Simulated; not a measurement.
## CaBe2AsN (built on the sites of a database entry of CaBe2As2): from the cell to its phonons

How does CaBe2AsN (built on the sites of a database entry of CaBe2As2) vibrate, and is this structure a minimum?

Main program and level: unnamed code; DFT PBEsol, scalar-relativistic, plane waves, PseudoDojo norm-conserving pseudopotentials.

The structure was built from a prototype and need not be the compound's stable phase.

### Step 1. Set-up

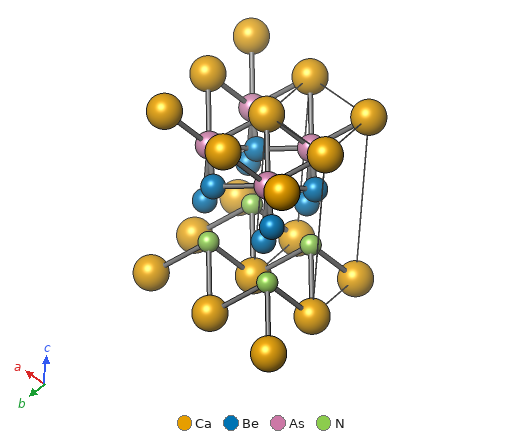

The cell as given, from a free direction (calcium orange, beryllium blue, arsenic pink, nitrogen green). 2×2×1 cells are drawn. Bonds to atoms that aren't drawn are left out. Some periodic images of atoms are drawn too.

### Step 2. Coarse relaxation

The start is far from rest, so a relaxation with loose tolerances brings it close first.

File input.yaml:

```yaml
crystal:
  lattice:
    - [3.74613, 0.0, 0.0]
    - [-1.87306, 3.24424, 0.0]
    - [0.0, 0.0, 6.5461]
  atoms:
    - { symbol: Ca, position: [0.0, 0.0, 0.0] }
    - { symbol: Be, position: [0.66666667, 0.33333333, 0.37608321] }
    - { symbol: Be, position: [0.33333333, 0.66666667, 0.62391679] }
    - { symbol: As, position: [0.66666667, 0.33333333, 0.71937088] }
    - { symbol: "N", position: [0.33333333, 0.66666667, 0.28062912] }
kpoints:
  mp_grid: { grid: [6, 6, 4] }
hamiltonian:
  xc: pbesol
  pseudopotentials: { kind: nc, accuracy: standard }
scf:
  occupations: { method: gaussian, width: 0.1 }
output:
  forces: true
  stress: true
  eigenvalues: true
relax:
  adjacent_minimum: "off"
  f_tol: 0.05
  max_steps: 80
  cell: { stress_tol: 0.5 }
```

Started as:

```
$ dft run input.yaml --threads 8 --pin off --max-ram 14336MiB --backend cpu --events-out ev --progress --plain --runs-dir out
```

Numbers of over 12 decimals in the logs are rounded to 6 here.

Output:

```text
The last accepted step is kept in <dir> (removed where the run ends without a failure and the disk answers)
Engine: dft, aarch64-unknown-linux-gnu
Pseudopotentials: kind: nc
Pseudopotential: Ca, nc, valence charge 10, recommended cutoff 925.187132 eV (normal), Ca.nc.paw (PseudoDojo's, or run here from an input of PseudoDojo's; its table is named by hamiltonian.pseudopotentials.accuracy)
[...]
cell:  # Å, volume = 64.8824 Å³
    - [3.482871, -2.683887019610329e-6, 0]
    - [-1.741433, 3.016257, 0]
    - [0, 0, 6.176202]
  atoms:
    - { symbol: Ca, position: [0, 0, 0.046551] }
    - { symbol: Be, position: [0.666667, 0.333333, 0.369271] }
    - { symbol: Be, position: [0.333333, 0.666667, 0.572368] }
    - { symbol: As, position: [0.666667, 0.333333, 0.722116] }
    - { symbol: N, position: [0.333333, 0.666667, 0.289695] }
[key lines of the parts left out:]
SCF converged after 4 iterations
Free energy (F): -4973.926728 eV
Fermi energy:    10.774818 eV
P = ⅓ Tr σ = 0.1383 GPa (1.383 kbar)
```

Wall time 26 s (8 threads of Arm Neoverse N1, shared host); peak memory 0.84 GiB; 3.2 min of CPU time.

The steps of the relaxation:

```
step  energy less that of the first step (eV)  largest force component (eV/Å)  pressure (GPa)  volume (Å³)
   1                                   0.0000                          2.3946          -12.07        79.56
   2                                  -0.9478                          1.3456          -10.20        74.18
   3                                  -1.4869                          0.4736           -0.96        65.30
   4                                  -1.5096                          0.1018            0.73        64.47
   5                                  -1.5123                          0.0465            0.15        64.88
  6*                                  -1.5114                          0.0465            0.14        64.88
```

Relaxation steps marked * repeat the geometry before them on a plane-wave basis chosen anew for their cell, so energy and pressure can jump there.

The run keeps the 6 symmetry operations that it works with, so distortions that break them were not tested.

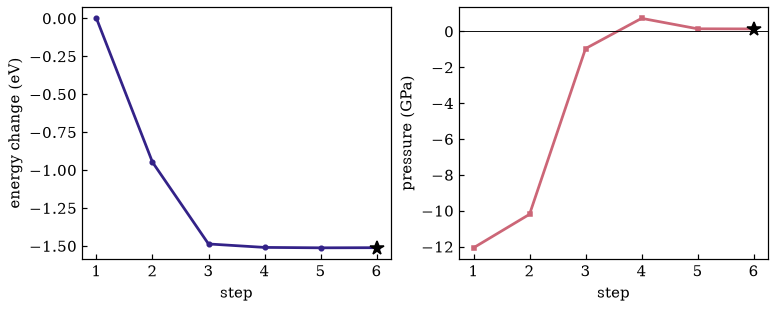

Energy and pressure along the relaxation. Stars mark steps on a basis chosen anew.

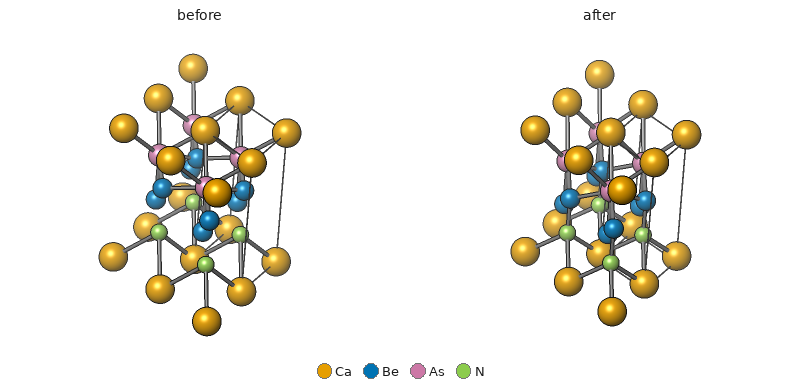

Before and after, at one scale. Bonds to atoms that aren't drawn are left out.

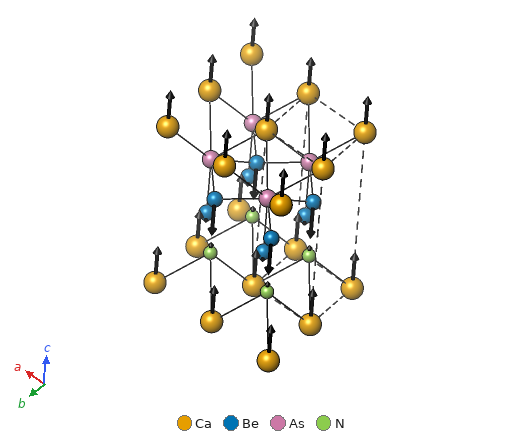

Displacements in the relaxation, exaggerated, measured against the changing cell; the longest in the cell stands for 0.32 Å. Bonds to atoms that aren't drawn are left out. 2×2×1 cells are drawn. Some periodic images of atoms are drawn too.

| conventional cell, symmetrised | before | after | change |
| --- | --- | --- | --- |
| a (Å) | 3.746 | 3.483 | -7.0 % |
| b (Å) | 3.746 | 3.483 | -7.0 % |
| c (Å) | 6.546 | 6.176 | -5.7 % |
| volume (Å³/atom) | 15.91 | 12.98 | -18.4 % |

The atoms that moved most (Å, as changes of fractional coordinates times the final cell):

```csv
atom,dx,dy,dz,length
Be3,0.000,0.000,-0.318,0.318
Ca1,0.000,0.000,0.288,0.288
N5,0.000,0.000,0.056,0.056
Be2,0.000,0.000,-0.042,0.042
As4,0.000,0.000,0.017,0.017
```

Final coordinates:

```xyz
5
Lattice="3.4829 0.0000 0.0000 -1.7414 3.0163 0.0000 0.0000 0.0000 6.1762" Properties=species:S:1:pos:R:3 pbc="T T T"
Ca    0.0000    0.0000    0.2875
Be    1.7414    1.0054    2.2807
Be    0.0000    2.0108    3.5351
As    1.7414    1.0054    4.4599
N     0.0000    2.0108    1.7892
```

This step gave:

* pressure: 0.1383 GPa
* volume per atom: 12.98 Å³
* gap on the k-mesh: 0 eV

In this step the volume went from 15.91 to 12.98 Å³/atom.

### Step 3. Bringing the structure to rest

The cell and atoms are relaxed, since residual forces and stress would shift the frequencies.

File input.yaml:

```yaml
crystal:
  lattice:
    - [3.4828714604, -2.6839e-06, 0.0]
    - [-1.7414334059, 3.0162565048, 0.0]
    - [0.0, 0.0, 6.1762015715]
  atoms:
    - { symbol: Ca, position: [0.0, 0.0, 0.0465509927] }
    - { symbol: Be, position: [0.6666666667, 0.3333333333, 0.3692705154] }
    - { symbol: Be, position: [0.3333333333, 0.6666666667, 0.5723683143] }
    - { symbol: As, position: [0.6666666667, 0.3333333333, 0.7221155426] }
    - { symbol: "N", position: [0.3333333333, 0.6666666667, 0.289694635] }
kpoints:
  mp_grid: { grid: [12, 12, 6] }
hamiltonian:
  xc: pbesol
  pseudopotentials: { kind: nc, accuracy: standard }
scf:
  occupations: { method: gaussian, width: 0.1 }
output:
  forces: true
  stress: true
  eigenvalues: true
  write_density: true
  write_potential: true
  elf: true
  volumetric_format: npy
relax:
  adjacent_minimum: "off"
  f_tol: 0.005
  max_steps: 80
  cell: { stress_tol: 0.05 }
```

Output:

```text
[...]
Crystal: 5 atoms, lattice volume = 64.882 Å³
Basis set: ecut = 1197.300995 eV, 6059 PW (Γ), exchange–correlation on 80×80×144 points (8 copies of the dense FFT grid, shifted against one another)
Bands: 24, of which v1, the nominal top of the filled ones, is band 19 counted from 1 (18 counted from 0)
Symmetry: 6 space group operations
[...]
k-points: 100 of 864 (time reversal used)
[...]
SCF iter   1: F=—  HF=-4975.531138 eV  |F-HF|=—  |Δ(HF+E_count)|=         —  Δρ=6.57e-2  dr2=6.41e0  ethr=3.10e-3  ⟨swp⟩=10.9  Hψ=16726  notcnv=0
[...]
SCF iter  10: F=-4973.937880 eV  HF=-4973.937880 eV  |F-HF|=1.07e-8  |Δ(HF+E_count)|=   6.20e-9  Δρ=5.14e-6  dr2=2.13e-8  ethr=2.63e-10  ⟨swp⟩=18.1  Hψ=21073  notcnv=0
SCF 1 converged in 10 iterations: F = -4973.937880 eV  dr2 = 2.13e-8
relax step   1: F+E_penalty+E_count = -4973.93787967 eV  Δ(F+E_penalty+E_count) = +0.000e0 eV  max|allowed force component| = 9.644e-2 eV/Å  Δτ_max = 0.0000 Å  P = +0.164 GPa  Ω = 64.882 Å³  (10 SCF iters, dr2 threshold 1.00e-7 eV, accepted)
Crystal: 5 atoms, lattice volume = 64.847 Å³
[...]
SCF iter   6: F=-4973.938857 eV  HF=-4973.938857 eV  |F-HF|=2.07e-8  |Δ(HF+E_count)|=   2.81e-7  Δρ=1.06e-5  dr2=9.20e-8  ethr=1.32e-9  ⟨swp⟩=13.8  Hψ=20300  notcnv=0
SCF 2 converged in 6 iterations: F = -4973.938857 eV  dr2 = 9.20e-8
relax step   2: F+E_penalty+E_count = -4973.93885721 eV  Δ(F+E_penalty+E_count) = -9.775e-4 eV  max|allowed force component| = 6.904e-2 eV/Å  Δτ_max = 0.0085 Å  P = +0.296 GPa  Ω = 64.847 Å³  energy of the carried Pulay correction = +3.917e-6 eV  (6 SCF iters, dr2 threshold 5.00e-7 eV, accepted)
Crystal: 5 atoms, lattice volume = 65.045 Å³
Basis set: ecut = 1197.300995 eV, 6083 PW (Γ), exchange–correlation on 80×80×144 points (8 copies of the dense FFT grid, shifted against one another)
[...]
SCF iter   6: F=-4973.939403 eV  HF=-4973.939403 eV  |F-HF|=6.08e-9  |Δ(HF+E_count)|=   9.55e-8  Δρ=5.06e-6  dr2=2.61e-8  ethr=7.84e-10  ⟨swp⟩=13.0  Hψ=19091  notcnv=0
SCF 3 converged in 6 iterations: F = -4973.939403 eV  dr2 = 2.61e-8
relax step   3: F+E_penalty+E_count = -4973.93940305 eV  Δ(F+E_penalty+E_count) = -5.458e-4 eV  max|allowed force component| = 2.252e-2 eV/Å  Δτ_max = 0.0041 Å  P = +0.034 GPa  Ω = 65.045 Å³  energy of the carried Pulay correction = -1.795e-5 eV  (6 SCF iters, dr2 threshold 2.98e-7 eV, accepted)
[...]
relax step   4: F+E_penalty+E_count = -4973.93936377 eV  Δ(F+E_penalty+E_count) = +3.927e-5 eV  max|allowed force component| = 2.979e-2 eV/Å  Δτ_max = 0.0042 Å  P = +0.105 GPa  Ω = 65.014 Å³  energy of the carried Pulay correction = -1.451e-5 eV  (6 SCF iters, dr2 threshold 3.17e-8 eV, rejected (line search))
[...]
relax step   5: F+E_penalty+E_count = -4973.93947073 eV  Δ(F+E_penalty+E_count) = -6.768e-5 eV  max|allowed force component| = 8.705e-3 eV/Å  Δτ_max = 0.0020 Å  P = +0.020 GPa  Ω = 65.070 Å³  energy of the carried Pulay correction = -2.070e-5 eV  (8 SCF iters, accepted)
[...]
relax step   6: F+E_penalty+E_count = -4973.93947351 eV  Δ(F+E_penalty+E_count) = -2.776e-6 eV  max|allowed force component| = 3.104e-3 eV/Å  Δτ_max = 0.0008 Å  P = -0.006 GPa  Ω = 65.082 Å³  energy of the carried Pulay correction = -2.199e-5 eV  (6 SCF iters, dr2 threshold 4.74e-9 eV, accepted)
[...]
SCF iter   8: F=-4973.939496 eV  HF=-4973.939496 eV  |F-HF|=1.09e-11  |Δ(HF+E_count)|=  1.91e-11  Δρ=1.21e-7  dr2=1.54e-11  ethr=1.00e-12  ⟨swp⟩=7.7  Hψ=11502  notcnv=0
SCF 7 converged in 8 iterations: F = -4973.939496 eV  dr2 = 1.54e-11
relax step   7: F+E_penalty+E_count = -4973.93949570 eV  Δ(F+E_penalty+E_count) = -2.220e-5 eV  max|allowed force component| = 3.101e-3 eV/Å  Δτ_max = 0.0000 Å  P = -0.005 GPa  Ω = 65.082 Å³  stress off target by 1.61e-2 GPa  SCF on the basis re-selected at this cell (its energy is not comparable with the rows above)  (8 SCF iters)
basis re-selected at this cell: Δ(F+E_penalty+E_count) = -2.220e-5 eV, ΔP = +0.001 GPa vs the last step (what re-selecting the basis moved, of the pressure what is left beyond the Pulay correction that the steps carried, after the strain that the cell walked since its last selection, with what the two solves' SCF thresholds leave and, on support functions, any second-order correction that the steps lacked; it is no m [...]
SCF converged after 8 iterations
Free energy (F): -4973.939496 eV
[...]
Internal energy: -4973.936895 eV  (E = F + TS)
E sigma→0 (E₀):  -4973.938195 eV
Entropy (-TS):   -0.002601 eV (-0.520 meV/atom)
Fermi energy:    10.749388 eV
[...]
--- Forces (eV/Å), atoms counted from 1 ---
  atom   1  Ca    -0.00000000    -0.00000000    -0.00024107
  atom   2  Be     0.00000000     0.00000000     0.00137285
  atom   3  Be    -0.00000000    -0.00000000    -0.00027605
  atom   4  As     0.00000000     0.00000000    -0.00310011
  atom   5  N     -0.00000000     0.00000000     0.00224671
  max |Σ_I F_I| component: 2.33e-6 eV/Å
--- Stress (GPa, compression-positive) ---
        0.000321       0.000000       0.000000
        0.000000       0.000321      -0.000000
        0.000000      -0.000000      -0.016106
  P = ⅓ Tr σ = -0.0052 GPa (-0.052 kbar)
--- Band table (eV; the first three rows and the last of 100) ---
  k-point 0: bands = [... 15 lower, 7.0654, 8.5266, 10.8818, 10.9320, 10.9320, 12.5592, 13.7044, 13.7044, ... 1 higher]
  k-point 1: bands = [... 15 lower, 7.0811, 7.9918, 10.8042, 10.8042, 11.3001, 12.5597, 13.6221, 13.6221, ... 1 higher]
  k-point 2: bands = [... 15 lower, 7.1137, 7.1137, 10.5833, 10.5833, 11.9187, 12.5571, 13.4570, 13.4570, ... 1 higher]
  k-point 99: bands = [... 15 lower, 5.1311, 6.5943, 6.7560, 7.4112, 12.2017, 12.7010, 13.7607, 15.4208, ... 1 higher]
--- Relaxed structure (6 steps of the walk, 5 accepted, 1 SCFs on fresh bases) ---
[...]
cell:  # Å, volume = 65.0821 Å³
    - [3.494686, -2.692989437343275e-6, 0]
    - [-1.747341, 3.026488, 0]
    - [0, 0, 6.153395]
  atoms:
    - { symbol: Ca, position: [0, 0, 0.046187] }
    - { symbol: Be, position: [0.666667, 0.333333, 0.370348] }
    - { symbol: Be, position: [0.333333, 0.666667, 0.572573] }
    - { symbol: As, position: [0.666667, 0.333333, 0.722496] }
    - { symbol: N, position: [0.333333, 0.666667, 0.288397] }
```

The job ended after 98 s (8 threads; peak memory 1 GiB).

The steps of the relaxation:

```
step  energy less that of the first step (eV)  largest force component (eV/Å)  pressure (GPa)  volume (Å³)
   1                                   0.0000                          0.0964            0.16        64.88
   2                                  -0.0010                          0.0690            0.30        64.85
   3                                  -0.0015                          0.0225            0.03        65.05
   4                                  -0.0015                          0.0298            0.11        65.01
   5                                  -0.0016                          0.0087            0.02        65.07
   6                                  -0.0016                          0.0031           -0.01        65.08
  7*                                  -0.0016                          0.0031           -0.01        65.08
```

Relaxation steps marked * repeat the geometry before them on a plane-wave basis chosen anew for their cell, so energy and pressure can jump there. Relaxation step 4 was tried and not accepted.

Forces are held to the 6 operations that the run works with; a distortion that breaks them can't arise in this run.

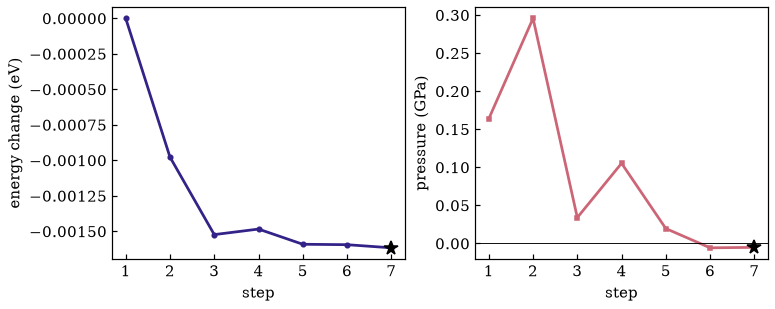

Energy and pressure along the relaxation. Stars mark steps on a basis chosen anew.

| conventional cell, symmetrised | before | after | change |
| --- | --- | --- | --- |
| a (Å) | 3.483 | 3.495 | +0.3 % |
| b (Å) | 3.483 | 3.495 | +0.3 % |
| c (Å) | 6.176 | 6.153 | -0.4 % |
| volume (Å³/atom) | 12.98 | 13.02 | +0.3 % |

Final coordinates:

```xyz
5
Lattice="3.4947 0.0000 0.0000 -1.7473 3.0265 0.0000 0.0000 0.0000 6.1534" Properties=species:S:1:pos:R:3 pbc="T T T"
Ca    0.0000    0.0000    0.2842
Be    1.7473    1.0088    2.2789
Be    0.0000    2.0177    3.5233
As    1.7473    1.0088    4.4458
N     0.0000    2.0177    1.7746
```

Numbers from this step:

| Item | Value |
| --- | --- |
| pressure | -0.005154 GPa |
| volume per atom | 13.02 Å³ |

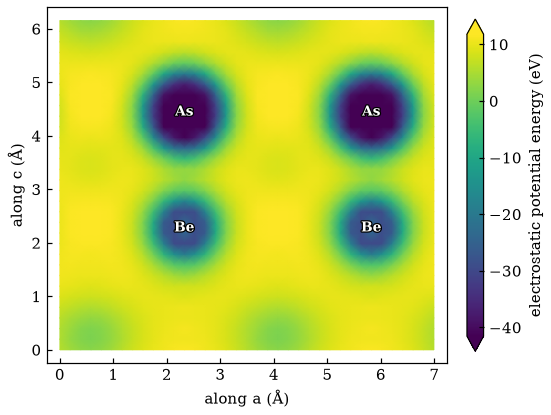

Electrostatic potential energy in the ac plane at fractional y = 0.333, with atoms of Be and As within 0.2 Å of it. With pseudopotentials it is smooth inside the atoms' cores, unlike the true potential.

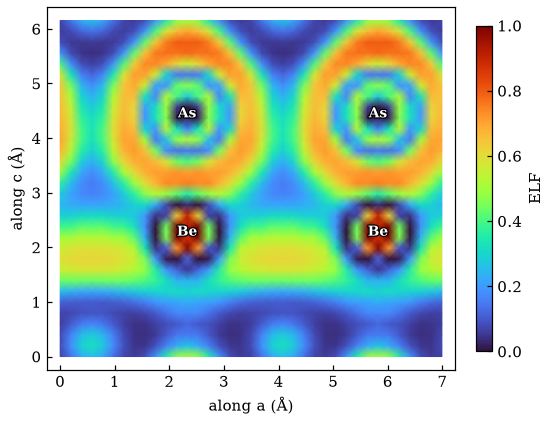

ELF in the ac plane at fractional y = 0.333, with atoms of Be and As within 0.2 Å of it. It is the smooth field of the valence electrons, not physical close to the nuclei.

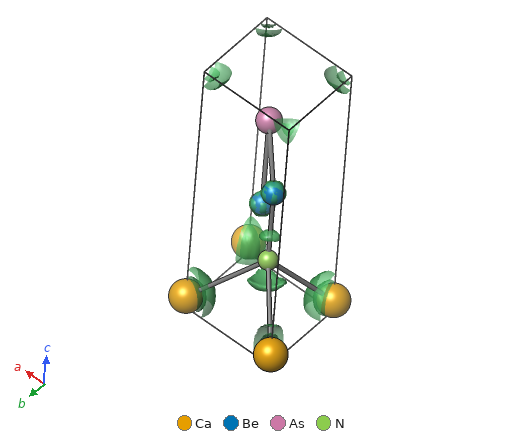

Surface of ELF = 0.85. Bonds to atoms that aren't drawn are left out.

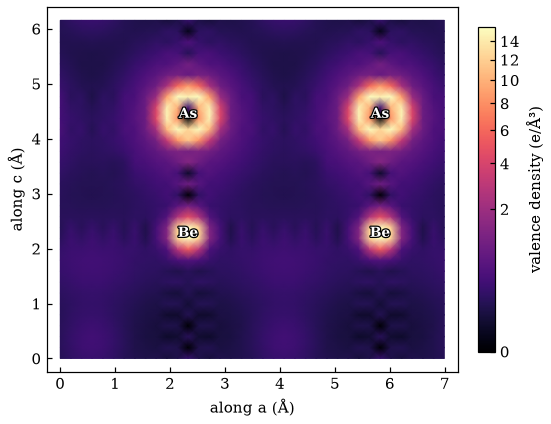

Valence density in the ac plane at fractional y = 0.333, with atoms of Be and As within 0.2 Å of it. It is the smooth field of the valence electrons, not physical close to the nuclei. The colour scale is stretched toward low values.

In this step the volume went from 12.98 to 13.02 Å³/atom.

### Step 4. Tight relaxation

Phonons need a cell at rest on their own settings, so the relaxation is repeated with tight tolerances on forces and stress, using the mesh and the filling of the phonon run that follows.

File input.yaml:

```yaml
crystal:
  lattice:
    - [3.4946859676, -2.693e-06, 0.0]
    - [-1.7473406516, 3.0264881727, 0.0]
    - [0.0, 0.0, 6.1533946959]
  atoms:
    - { symbol: Ca, position: [0.0, 0.0, 0.0461867904] }
    - { symbol: Be, position: [0.6666666667, 0.3333333333, 0.3703478871] }
    - { symbol: Be, position: [0.3333333333, 0.6666666667, 0.5725725181] }
    - { symbol: As, position: [0.6666666667, 0.3333333333, 0.7224955225] }
    - { symbol: "N", position: [0.3333333333, 0.6666666667, 0.288397282] }
kpoints:
  mp_grid: { grid: [12, 12, 6] }
hamiltonian:
  xc: pbesol
  pseudopotentials: { kind: nc, accuracy: standard }
scf:
  occupations: { method: methfessel_paxton, width: 0.2 }
output:
  forces: true
  stress: true
  eigenvalues: true
relax:
  adjacent_minimum: "off"
  f_tol: 0.001
  max_steps: 60
  cell: { stress_tol: 0.01 }
```

Output:

```text
[...]
Crystal: 5 atoms, lattice volume = 65.082 Å³
Basis set: ecut = 1197.300995 eV, 6095 PW (Γ), exchange–correlation on 80×80×144 points (8 copies of the dense FFT grid, shifted against one another)
Bands: 24, of which v1, the nominal top of the filled ones, is band 19 counted from 1 (18 counted from 0)
Symmetry: 6 space group operations
[...]
cell:  # Å, volume = 65.0818 Å³
    - [3.494984, -2.6932261647703163e-6, 0]
    - [-1.747490, 3.026747, 0]
    - [0, 0, 6.152314]
  atoms:
    - { symbol: Ca, position: [0, 0, 0.046131] }
    - { symbol: Be, position: [0.666667, 0.333333, 0.370377] }
    - { symbol: Be, position: [0.333333, 0.666667, 0.572616] }
    - { symbol: As, position: [0.666667, 0.333333, 0.722488] }
    - { symbol: N, position: [0.333333, 0.666667, 0.288389] }
[key lines of the parts left out:]
SCF converged after 10 iterations
Free energy (F): -4973.938497 eV
Fermi energy:    10.750140 eV
P = ⅓ Tr σ = -0.0002 GPa (-0.002 kbar)
```

Elapsed: 69 s, on 8 threads; peak memory 1 GiB; 9.1 min of CPU time.

Little changed from the start: no atom moved by 0.005 Å and no cell edge by 0.1 %.

Numbers from this step:

```yaml
pressure: -2.07e-4 GPa
```

The largest force component left is 0.43 meV/Å and the pressure is 0.000 GPa, within the tolerances set. The cell now holds 13.02 Å³/atom.

(Continued in part 2 of 2.)

[Logs are printed without paths, hosts, clocks, repeated set-up lines and the standing remarks that a program may print on its own settings, such as how far it seeks lower states.]

[Hosts, paths, dates, database ids (printed as entryN), source tags and the programs' standing remarks are cut or masked in the printed files.]
